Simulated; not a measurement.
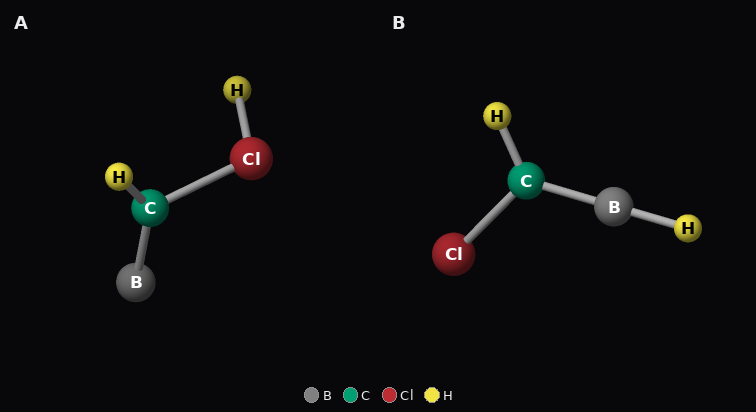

2 stationary structures of one formula. Geometries: PBE0-D4/def2-TZVP. Electronic energies: RHF-CCSD(T) (frozen core)/def2-TZVPP, without zero-point energy. No frequency run is at hand to confirm each as a minimum.

**Which structure is the most stable?**

B is lowest (Cs); A lies 95.1 kcal/mol above it (C1).

Of two timed runs behind this (CCSD(T)/def2-TZVPP; inputs of 5 atoms), the shorter took 7 s of wall time and the longer 7.5 s, on 2 threads of Arm Neoverse V2. The hosts were shared, so the times are rough. The program was a development build.
